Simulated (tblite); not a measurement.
Geometry relaxation, with input and output: C₄H₈O₂Si (part 1 of 4)

System: C₄H₈O₂Si.
Method: GFN2-xTB geometry optimisation, gas phase (tblite 0.8.0).

It belongs to a series of runs on one base structure; here: S replaced by O.

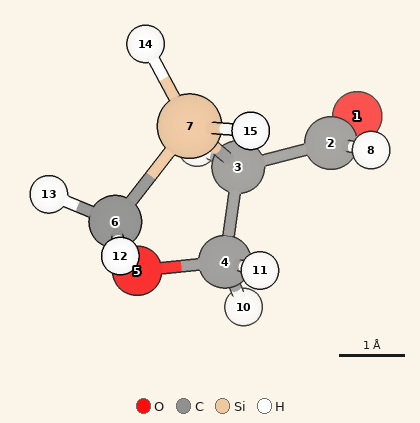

*The structure as given in the input (ball-and-stick view, seen at a tilt; atoms are numbered from 1 in the order of the input).*

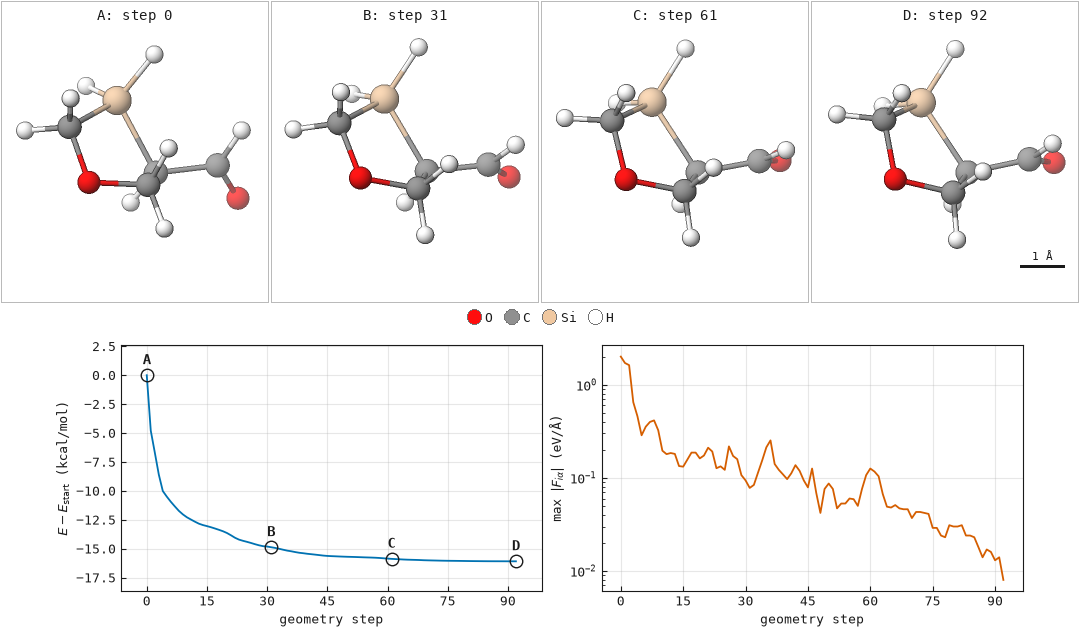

*Frames of the relaxation (ball-and-stick view, seen at a tilt) above the curves, on which the letters mark them (steps are counted from 0).*

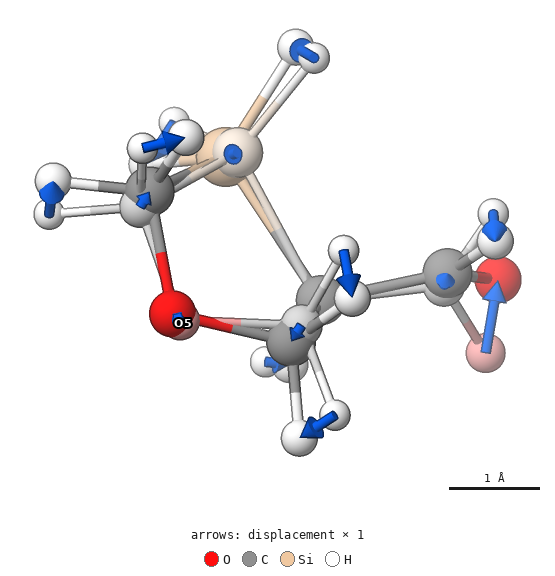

*Start (faint) and end (solid) with the displacements as blue arrows, at true length (ball-and-stick view, seen at a tilt). The two geometries are laid on each other by the best rigid fit.*

After 92 geometry steps the energy has fallen by 16.1 kcal/mol. The largest force component goes from 2 to 0.008 eV/Å. The largest move after the best rigid fit is that of O1, 0.84 Å. Largest moves by element: O 0.84 Å, H 0.78 Å, Si 0.29 Å, C 0.23 Å. Among the contacts that change: C6–Si7 1.870 → 1.921 Å, O5–C6 1.371 → 1.419 Å, C3–Si7 1.893 → 1.936 Å, C6–H13 1.125 → 1.088 Å. Among the angles that change: Si7–C6–H13 104.5° → 115.1°, C4–C3–Si7 92.7° → 102.4°, O1–C2–C3 118.4° → 125.7°. (Atoms are counted from 1 in the order of the input.)

These pictures come from the run below.

The input:
```
{"job": {"kind": "relax", "xc": "GFN2-xTB", "basis": "xTB"}, "charge": 0, "multiplicity": 1}
O     -3.153100     0.129100     0.201300
C     -2.076000     0.344600    -0.311200
C     -0.859700    -0.166300     0.364500
C     -0.059100    -1.130900    -0.504400
O      1.123700    -1.362500     0.176200
C      1.841600    -0.197100     0.246500
Si     0.524500     1.125500     0.365200
H     -1.944300     0.896600    -1.232600
H     -1.003800    -0.543600     1.377600
H     -0.585500    -2.099700    -0.654000
H      0.173800    -0.580400    -1.419600
H      2.535000    -0.036500    -0.593200
H      2.350200    -0.180000     1.249400
H      0.570200     1.901100     1.584700
H      0.557800     1.908000    -0.872400
```

The first line tells a small driver script what to run in tblite; the rest is the geometry in Å.

Launch command:
```bash
OMP_NUM_THREADS=1 python <driver script> task.json out
```

Output:
```
step      E/eV     max force
  0    -610.71437    2.472
  1    -610.92217    1.745
  2    -611.00377    1.636
  3    -611.08661    0.700
  4    -611.14848    0.489
  5    -611.16958    0.334
  6    -611.18878    0.358
  7    -611.20613    0.403
  8    -611.22277    0.425
  9    -611.23600    0.331
 10    -611.24681    0.242
 11    -611.25521    0.251
 12    -611.26338    0.218
 13    -611.27088    0.216
 14    -611.27605    0.150
 15    -611.27994    0.146
 16    -611.28414    0.181
 17    -611.28892    0.189
 18    -611.29391    0.194
 19    -611.29927    0.194
 20    -611.30589    0.191
 21    -611.31447    0.253
 22    -611.32369    0.266
 23    -611.33065    0.170
 24    -611.33513    0.178
 25    -611.33902    0.157
 26    -611.34323    0.290
 27    -611.34783    0.233
 28    -611.35196    0.173
 29    -611.35521    0.110
 30    -611.35654    0.106
 31    -611.35913    0.107
 32    -611.36170    0.119
 33    -611.36494    0.120
 34    -611.36848    0.157
 35    -611.37182    0.237
 36    -611.37428    0.293
 37    -611.37726    0.144
 38    -611.37987    0.140
 39    -611.38159    0.125
 40    -611.38365    0.110
 41    -611.38523    0.120
 42    -611.38689    0.139
 43    -611.38865    0.123
 44    -611.39043    0.112
 45    -611.39170    0.086
 46    -611.39249    0.173
 47    -611.39312    0.086
 48    -611.39381    0.046
 49    -611.39439    0.080
 50    -611.39491    0.093
 51    -611.39531    0.083
 52    -611.39577    0.054
 53    -611.39634    0.065
 54    -611.39691    0.063
 55    -611.39740    0.063
 56    -611.39786    0.065
 57    -611.39848    0.059
 58    -611.39938    0.078
 59    -611.40053    0.110
 60    -611.40170    0.129
 61    -611.40270    0.124
 62    -611.40353    0.117
 63    -611.40434    0.089
 64    -611.40515    0.056
 65    -611.40578    0.056
 66    -611.40620    0.065
 67    -611.40660    0.057
 68    -611.40712    0.061
 69    -611.40782    0.058
 70    -611.40825    0.044
 71    -611.40863    0.055
 72    -611.40896    0.053
 73    -611.40934    0.050
 74    -611.40965    0.052
 75    -611.40989    0.039
 76    -611.41005    0.037
 77    -611.41022    0.028
 78    -611.41041    0.031
 79    -611.41063    0.037
 80    -611.41086    0.033
 81    -611.41105    0.034
 82    -611.41120    0.032
 83    -611.41133    0.028
 84    -611.41147    0.029
 85    -611.41158    0.028
 86    -611.41165    0.023
 87    -611.41170    0.016
 88    -611.41174    0.018
 89    -611.41179    0.018
 90    -611.41184    0.017
 91    -611.41187    0.015
 92    -611.41189    0.010
```

Trajectory as extended XYZ (Å, eV, eV/Å), 53 of the 93 frames kept, from step=0 to step=92:
```
15
Properties=species:S:1:pos:R:3:forces:R:3 step=0 energy=-610.71437
O    -3.1531    0.1291    0.2013   -0.1500   0.6200  -0.7360
C    -2.0760    0.3446   -0.3112   -0.6540  -1.2790   2.0120
C    -0.8597   -0.1663    0.3645    0.3040   1.0350  -0.6480
C    -0.0591   -1.1309   -0.5044   -0.6380  -0.6990   0.2150
O     1.1237   -1.3625    0.1762    0.3720  -1.9780  -0.3300
C     1.8416   -0.1971    0.2465    1.0850   1.0220   1.4150
Si    0.5245    1.1255    0.3652   -0.2630   1.7070   0.2160
H    -1.9443    0.8966   -1.2326    0.0330   0.1350  -0.4880
H    -1.0038   -0.5436    1.3776   -0.4980  -0.2480  -0.2970
H    -0.5855   -2.0997   -0.6540    0.4320   0.5660  -0.1260
H     0.1738   -0.5804   -1.4196   -0.2740  -0.6130  -0.6730
H     2.5350   -0.0365   -0.5932    0.1240  -0.3480   0.3000
H     2.3502   -0.1800    1.2494    0.2970  -0.3000  -1.0550
H     0.5702    1.9011    1.5847   -0.0140   0.2160   0.1730
H     0.5578    1.9080   -0.8724   -0.1540   0.1630   0.0210
15
Properties=species:S:1:pos:R:3:forces:R:3 step=2 energy=-611.00377
O    -3.1863    0.1440    0.1911    0.8550   0.3520  -0.5370
C    -2.0747    0.3181   -0.2741   -1.6290   0.0720   0.1270
C    -0.8468   -0.1386    0.3541    0.2250  -0.0570   0.3660
C    -0.0694   -1.1445   -0.4989    0.5670   0.2620   0.0110
O     1.1393   -1.4117    0.1640    0.2810   0.4000  -0.2920
C     1.8620   -0.1744    0.2813   -0.6050  -0.3160  -0.3800
Si    0.5188    1.1759    0.3706    0.1970   0.2470   0.0490
H    -1.9441    0.8938   -1.2384   -0.0350  -0.4440   0.4060
H    -1.0194   -0.5500    1.3628   -0.1800  -0.0080  -0.4000
H    -0.5754   -2.0867   -0.6589   -0.1280  -0.1480  -0.0810
H     0.1630   -0.6061   -1.4399   -0.2460  -0.6860  -0.2270
H     2.5389   -0.0484   -0.5802    0.0260  -0.1730   0.4050
H     2.3677   -0.1912    1.2234    0.8030  -0.2740   0.2920
H     0.5696    1.9120    1.5949   -0.0210   0.4350   0.4610
H     0.5524    1.9159   -0.8737   -0.1110   0.3390  -0.1990
15
Properties=species:S:1:pos:R:3:forces:R:3 step=4 energy=-611.14848
O    -3.2077    0.1637    0.1770   -0.1880  -0.0150   0.1790
C    -2.1041    0.3124   -0.2633    0.3280   0.2030  -0.3000
C    -0.8350   -0.1217    0.3587   -0.2890  -0.1260  -0.1780
C    -0.0515   -1.1435   -0.4951   -0.0930   0.0120  -0.1460
O     1.1625   -1.4176    0.1410   -0.1020   0.4600  -0.0580
C     1.8486   -0.1770    0.2896    0.1780  -0.0650   0.1240
Si    0.5255    1.2161    0.3784    0.1430  -0.2650   0.1580
H    -1.9466    0.8679   -1.2208   -0.0550  -0.2080   0.0120
H    -1.0378   -0.5561    1.3370   -0.0030  -0.0550   0.0770
H    -0.5747   -2.0841   -0.6645   -0.0400  -0.0310   0.1650
H     0.1438   -0.6575   -1.4660   -0.0720  -0.2850  -0.1920
H     2.5432   -0.0639   -0.5518    0.0670   0.0570   0.0840
H     2.4182   -0.2132    1.2177    0.2040  -0.2000  -0.0610
H     0.5683    1.9426    1.6254   -0.0050   0.2680   0.1540
H     0.5428    1.9401   -0.8852   -0.0720   0.2500  -0.0200
15
Properties=species:S:1:pos:R:3:forces:R:3 step=5 energy=-611.16958
O    -3.2136    0.1685    0.1759   -0.0730  -0.0080   0.1640
C    -2.1077    0.3141   -0.2648    0.2560   0.0760  -0.1160
C    -0.8377   -0.1200    0.3561   -0.1880  -0.1120  -0.1710
C    -0.0493   -1.1432   -0.4970   -0.2290   0.0180  -0.1540
O     1.1658   -1.4107    0.1345   -0.1670   0.2070   0.0330
C     1.8493   -0.1784    0.2941    0.2870   0.1000   0.1380
Si    0.5298    1.2207    0.3833    0.0690  -0.2100   0.1420
H    -1.9482    0.8580   -1.2168   -0.0420  -0.0710  -0.2030
H    -1.0422   -0.5586    1.3325    0.0180  -0.0430   0.0810
H    -0.5751   -2.0840   -0.6626   -0.0140  -0.0430   0.2140
H     0.1380   -0.6750   -1.4759   -0.0480  -0.1650  -0.2040
H     2.5455   -0.0665   -0.5435    0.1000   0.1210  -0.0130
H     2.4339   -0.2222    1.2150    0.0940  -0.1900  -0.0540
H     0.5679    1.9548    1.6355   -0.0070   0.1700   0.0080
H     0.5392    1.9506   -0.8882   -0.0560   0.1510   0.1350
15
Properties=species:S:1:pos:R:3:forces:R:3 step=7 energy=-611.20613
O    -3.2184    0.1781    0.1803    0.1760   0.0720   0.0480
C    -2.1106    0.3188   -0.2694   -0.1110  -0.0900   0.0870
C    -0.8478   -0.1232    0.3458    0.1380   0.0540   0.0110
C    -0.0574   -1.1402   -0.5082   -0.1100   0.0000  -0.0380
O     1.1618   -1.3911    0.1268   -0.0900  -0.1600   0.0900
C     1.8636   -0.1741    0.3056    0.0940   0.1310  -0.0200
Si    0.5392    1.2191    0.3990   -0.0950   0.0680   0.0640
H    -1.9533    0.8391   -1.2256   -0.0440   0.0530  -0.3560
H    -1.0484   -0.5646    1.3270    0.0340  -0.0090  -0.0670
H    -0.5772   -2.0882   -0.6461    0.0000  -0.0830   0.2150
H     0.1248   -0.7126   -1.5049   -0.0710   0.0040  -0.1470
H     2.5563   -0.0623   -0.5320    0.1240   0.1800  -0.1220
H     2.4662   -0.2489    1.2109   -0.0080  -0.1480   0.0410
H     0.5666    1.9835    1.6498   -0.0160  -0.0230  -0.2060
H     0.5301    1.9746   -0.8808   -0.0200  -0.0500   0.3990
15
Properties=species:S:1:pos:R:3:forces:R:3 step=9 energy=-611.23600
O    -3.2138    0.1900    0.1914    0.1370   0.1230  -0.0190
C    -2.1127    0.3219   -0.2764   -0.0920  -0.0170  -0.0550
C    -0.8508   -0.1235    0.3361    0.1680   0.1680   0.0270
C    -0.0699   -1.1378   -0.5214    0.1670  -0.0630   0.0890
O     1.1519   -1.3771    0.1258    0.1440  -0.1350  -0.0440
C     1.8813   -0.1655    0.3125   -0.1420  -0.0750  -0.1230
Si    0.5423    1.2166    0.4178   -0.0740   0.0960   0.0070
H    -1.9619    0.8235   -1.2553   -0.0860  -0.0650  -0.0790
H    -1.0500   -0.5704    1.3188    0.0320   0.0260  -0.1660
H    -0.5799   -2.0981   -0.6151    0.0070  -0.0220   0.1310
H     0.1080   -0.7452   -1.5386   -0.1120   0.0150   0.0800
H     2.5736   -0.0447   -0.5303   -0.0180   0.1180  -0.0290
H     2.4925   -0.2827    1.2103   -0.1110  -0.0460  -0.0170
H     0.5643    2.0078    1.6485   -0.0240  -0.0600  -0.1270
H     0.5208    1.9933   -0.8462    0.0050  -0.0630   0.3250
15
Properties=species:S:1:pos:R:3:forces:R:3 step=11 energy=-611.25521
O    -3.2048    0.2038    0.1992   -0.0040   0.1030  -0.0040
C    -2.1122    0.3234   -0.2859    0.1140   0.0560  -0.1100
C    -0.8440   -0.1146    0.3295   -0.0100  -0.0190  -0.0870
C    -0.0690   -1.1411   -0.5234    0.1220  -0.0520   0.0970
O     1.1543   -1.3772    0.1226    0.1800  -0.0170  -0.1740
C     1.8852   -0.1646    0.3098   -0.0960  -0.1050  -0.0500
Si    0.5399    1.2167    0.4300    0.0780  -0.1260   0.0470
H    -1.9729    0.8109   -1.2796   -0.0690  -0.1330   0.0590
H    -1.0478   -0.5716    1.3050    0.0080   0.0620  -0.0920
H    -0.5807   -2.1048   -0.5870    0.0150   0.0400   0.0660
H     0.0918   -0.7612   -1.5513   -0.0650  -0.0400   0.1800
H     2.5816   -0.0254   -0.5325   -0.1330   0.0400   0.0540
H     2.4969   -0.3043    1.2074   -0.1340   0.0460  -0.0860
H     0.5613    2.0174    1.6391   -0.0200   0.0310   0.1130
H     0.5160    2.0005   -0.8048    0.0140   0.1130  -0.0130
15
Properties=species:S:1:pos:R:3:forces:R:3 step=12 energy=-611.26338
O    -3.2002    0.2132    0.2015   -0.0270   0.0870   0.0140
C    -2.1106    0.3245   -0.2915    0.1470   0.0480  -0.0710
C    -0.8400   -0.1102    0.3248   -0.0650  -0.1260  -0.1030
C    -0.0648   -1.1442   -0.5209    0.0090  -0.0440   0.0420
O     1.1611   -1.3800    0.1163    0.1150  -0.0060  -0.1850
C     1.8836   -0.1667    0.3070   -0.0100  -0.0540   0.0030
Si    0.5405    1.2150    0.4361    0.1110  -0.1440   0.0620
H    -1.9795    0.8022   -1.2886   -0.0320  -0.1140   0.0190
H    -1.0468   -0.5702    1.2958   -0.0150   0.0640  -0.0040
H    -0.5804   -2.1063   -0.5735    0.0150   0.0310   0.0500
H     0.0829   -0.7688   -1.5515   -0.0190  -0.0480   0.1470
H     2.5813   -0.0162   -0.5320   -0.1320   0.0240   0.0370
H     2.4947   -0.3121    1.2037   -0.1060   0.0710  -0.0650
H     0.5595    2.0218    1.6377   -0.0150   0.0430   0.1800
H     0.5145    2.0060   -0.7868    0.0210   0.1690  -0.1260
15
Properties=species:S:1:pos:R:3:forces:R:3 step=14 energy=-611.27605
O    -3.1922    0.2358    0.2054    0.0400   0.0830   0.0260
C    -2.1058    0.3274   -0.3020    0.0320  -0.0240   0.0270
C    -0.8353   -0.1093    0.3125   -0.0220  -0.1260   0.0020
C    -0.0590   -1.1516   -0.5167   -0.1170  -0.0480  -0.0500
O     1.1774   -1.3853    0.0952   -0.0240  -0.0300  -0.1050
C     1.8819   -0.1713    0.3038    0.0560   0.0390   0.0250
Si    0.5468    1.2099    0.4506    0.0150   0.0460  -0.0060
H    -1.9917    0.7801   -1.3059    0.0520  -0.0460  -0.1050
H    -1.0479   -0.5657    1.2800   -0.0570   0.0350   0.1340
H    -0.5794   -2.1092   -0.5467   -0.0060  -0.0700   0.0190
H     0.0655   -0.7888   -1.5498    0.0370  -0.0160  -0.0120
H     2.5762    0.0010   -0.5289   -0.0380   0.0340  -0.0570
H     2.4914   -0.3247    1.1955   -0.0110   0.0730   0.0480
H     0.5554    2.0335    1.6461   -0.0040  -0.0530   0.1330
H     0.5123    2.0262   -0.7612    0.0470   0.1030  -0.0800
15
Properties=species:S:1:pos:R:3:forces:R:3 step=16 energy=-611.28414
O    -3.1839    0.2581    0.2104    0.0870   0.1010   0.0050
C    -2.1005    0.3284   -0.3091   -0.0640  -0.0460   0.0180
C    -0.8337   -0.1165    0.3053    0.0410   0.0470   0.1180
C    -0.0622   -1.1599   -0.5177   -0.0170  -0.0340  -0.0220
O     1.1870   -1.3887    0.0734   -0.0320   0.0080   0.0210
C     1.8837   -0.1723    0.3026   -0.0370   0.0470  -0.0420
Si    0.5517    1.2101    0.4601   -0.1090   0.1290  -0.0660
H    -1.9963    0.7599   -1.3246    0.0890  -0.0580  -0.0590
H    -1.0530   -0.5603    1.2783   -0.0460   0.0190   0.0960
H    -0.5797   -2.1174   -0.5266   -0.0200  -0.1260  -0.0280
H     0.0552   -0.8056   -1.5513   -0.0080  -0.0010  -0.1080
H     2.5708    0.0155   -0.5302    0.0350   0.0360  -0.0640
H     2.4904   -0.3294    1.1937    0.0250   0.0440   0.0610
H     0.5523    2.0380    1.6619   -0.0010  -0.1570   0.0190
H     0.5139    2.0480   -0.7481    0.0570  -0.0070   0.0510
15
Properties=species:S:1:pos:R:3:forces:R:3 step=18 energy=-611.29391
O    -3.1700    0.2910    0.2176    0.0350   0.1120  -0.0280
C    -2.0925    0.3268   -0.3171   -0.0400  -0.0090   0.0060
C    -0.8307   -0.1243    0.3056    0.0130   0.1110   0.0710
C    -0.0679   -1.1730   -0.5194    0.0870   0.0230   0.0420
O     1.1958   -1.3923    0.0496   -0.0090   0.0900   0.1370
C     1.8822   -0.1700    0.2973   -0.0820   0.0560  -0.0700
Si    0.5492    1.2164    0.4641   -0.1100   0.0020  -0.0530
H    -1.9928    0.7326   -1.3486    0.0970  -0.1180   0.0680
H    -1.0619   -0.5507    1.2875    0.0080   0.0140  -0.0270
H    -0.5809   -2.1358   -0.5086    0.0240  -0.0280  -0.0730
H     0.0449   -0.8201   -1.5559   -0.1050  -0.0470  -0.0690
H     2.5640    0.0344   -0.5382    0.0530   0.0030   0.0250
H     2.4847   -0.3252    1.1955   -0.0030   0.0230  -0.0700
H     0.5487    2.0260    1.6830   -0.0060  -0.1870  -0.0510
H     0.5225    2.0722   -0.7345    0.0380  -0.0440   0.0910
15
Properties=species:S:1:pos:R:3:forces:R:3 step=19 energy=-611.29927
O    -3.1622    0.3105    0.2207   -0.0190   0.1100  -0.0390
C    -2.0881    0.3253   -0.3206    0.0020   0.0230   0.0180
C    -0.8289   -0.1263    0.3084   -0.0280   0.0500  -0.0130
C    -0.0693   -1.1795   -0.5190    0.0780   0.0530   0.0540
O     1.1996   -1.3928    0.0412   -0.0140   0.1110   0.1520
C     1.8793   -0.1670    0.2925   -0.0540   0.0640  -0.0470
Si    0.5444    1.2199    0.4635   -0.0520  -0.0920  -0.0180
H    -1.9871    0.7166   -1.3589    0.0880  -0.1390   0.1020
H    -1.0663   -0.5448    1.2935    0.0380   0.0100  -0.0750
H    -0.5807   -2.1462   -0.5028    0.0630   0.0620  -0.0740
H     0.0383   -0.8263   -1.5586   -0.1320  -0.0770  -0.0010
H     2.5611    0.0437   -0.5428    0.0430  -0.0170   0.0640
H     2.4796   -0.3199    1.1951   -0.0200   0.0250  -0.1370
H     0.5469    2.0123    1.6927   -0.0120  -0.1620  -0.0470
H     0.5290    2.0825   -0.7270    0.0170  -0.0210   0.0600
15
Properties=species:S:1:pos:R:3:forces:R:3 step=21 energy=-611.31447
O    -3.1428    0.3731    0.2265   -0.0570   0.1030  -0.0890
C    -2.0765    0.3230   -0.3278    0.0040   0.0770   0.0670
C    -0.8261   -0.1300    0.3128   -0.1160  -0.1480  -0.1700
C    -0.0700   -1.1935   -0.5153   -0.0420   0.0760   0.0230
O     1.2085   -1.3870    0.0276   -0.0580   0.0740   0.0750
C     1.8697   -0.1535    0.2777    0.0690   0.0490   0.0290
Si    0.5292    1.2238    0.4624    0.1060  -0.1850   0.0430
H    -1.9665    0.6615   -1.3829    0.0300  -0.1280   0.0850
H    -1.0757   -0.5288    1.3033    0.0900  -0.0300  -0.0990
H    -0.5750   -2.1693   -0.4894    0.1250   0.2110  -0.0120
H     0.0098   -0.8518   -1.5669   -0.0930  -0.0840   0.1550
H     2.5572    0.0690   -0.5506    0.0130  -0.0440   0.0620
H     2.4669   -0.3056    1.1839   -0.0030   0.0540  -0.1570
H     0.5405    1.9656    1.7168   -0.0310  -0.0660   0.0210
H     0.5467    2.1114   -0.7002   -0.0380   0.0410  -0.0320
```

Time and hardware: the GFN2-xTB geometry optimisation behind this (15 atoms in its input) took 0.43 s of wall time on one thread of Intel Xeon 6975P-C, with a peak memory of 0.18 GiB. The host was shared with other jobs.
